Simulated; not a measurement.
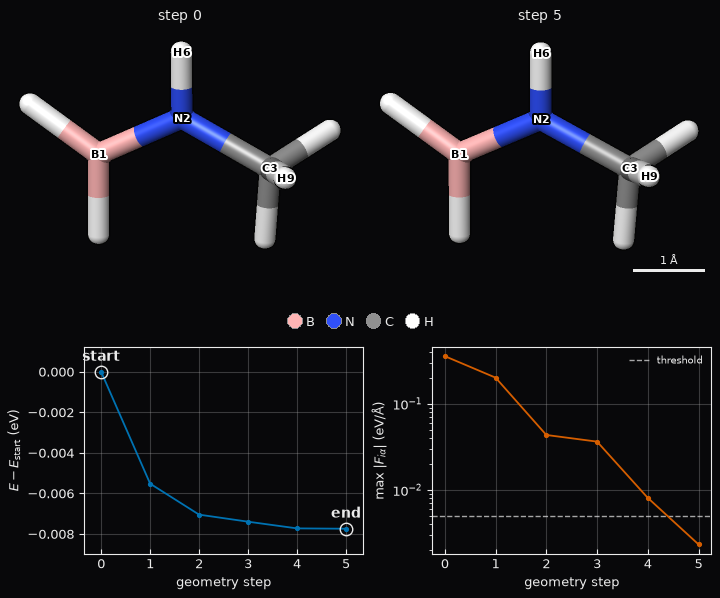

First and last geometry of a relaxation of CH6BN, with the history of the run. The picture is a stick view, seen at a tilt.

It is one of the separated reactants of a reaction.

All numbers below come from RKS PBE0-D4/def2-TZVP. (force threshold 0.005 eV/Å; at most 200 steps)

Read the history and describe the run.

Answer. It converged. After 5 geometry steps the energy has fallen by 0.008 eV. The largest force component goes from 0.36 to 0.0023 eV/Å. The largest moves after the best rigid fit, 0.058 Å, are those of H atoms. By element the largest moves are H 0.058 Å, N 0.055 Å, B 0.015 Å, C 0.009 Å. Some distances before and after: B–N 1.390 → 1.383 Å, C–N 1.449 → 1.444 Å.

Cost: the PBE0-D4/def2-TZVP relaxation behind this (9 atoms in its input) took 4.1 s of wall time on 8 threads of Arm Neoverse V1. The host was shared, so the time is rough. The program was a development build.
